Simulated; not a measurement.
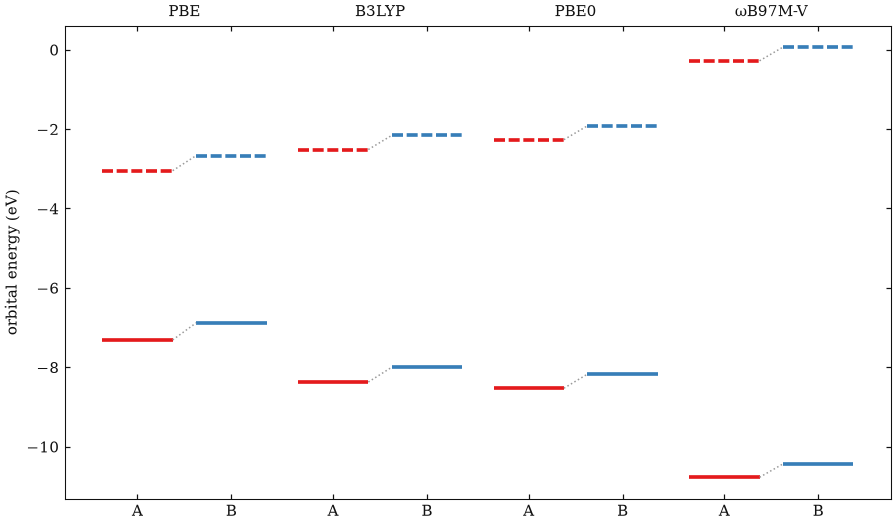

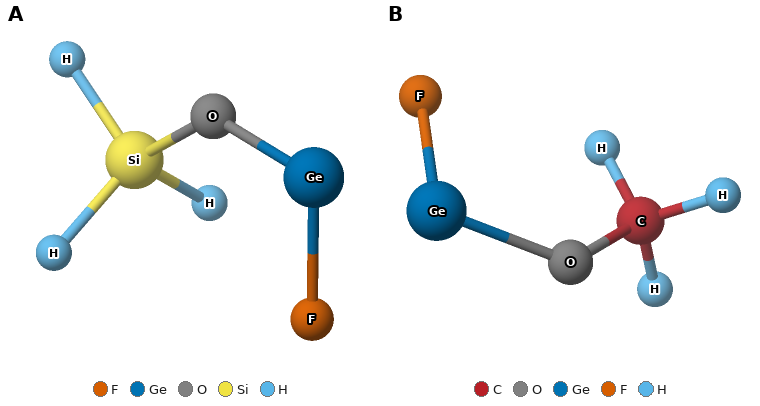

One change: A, GeSiH₃OF (SMILES [F][Ge][O][SiH3]), becomes B, CH₃FGeO (SMILES C[O][Ge][F]). SiH₃ on O is replaced by CH₃. HOMO (solid) and LUMO (dashed) computed in def2-TZVPP at PBE0-D4/def2-TZVP geometries, both minima by their frequencies, gas phase. Empty levels above zero depend strongly on the basis.

> What does the change do to HOMO and LUMO?

PBE: the HOMO rises by 0.43 eV, the LUMO rises by 0.38 eV, and the separation goes from 4.26 to 4.21 eV. B3LYP: the HOMO rises by 0.37 eV, the LUMO rises by 0.36 eV, and the separation goes from 5.86 to 5.84 eV. PBE0: the HOMO rises by 0.35 eV, the LUMO rises by 0.35 eV, and the separation goes from 6.26 to 6.26 eV. ωB97M-V: the HOMO rises by 0.34 eV, the LUMO rises by 0.35 eV, and the separation goes from 10.49 to 10.50 eV.

> Do the functionals agree on the effect?

They agree on the direction for both levels; the HOMO shift lies between 0.34 and 0.43 eV and the LUMO shift between 0.35 and 0.38 eV, while the separations themselves differ by up to 6.3 eV between functionals.

Caveats: one conformer of each flexible molecule.
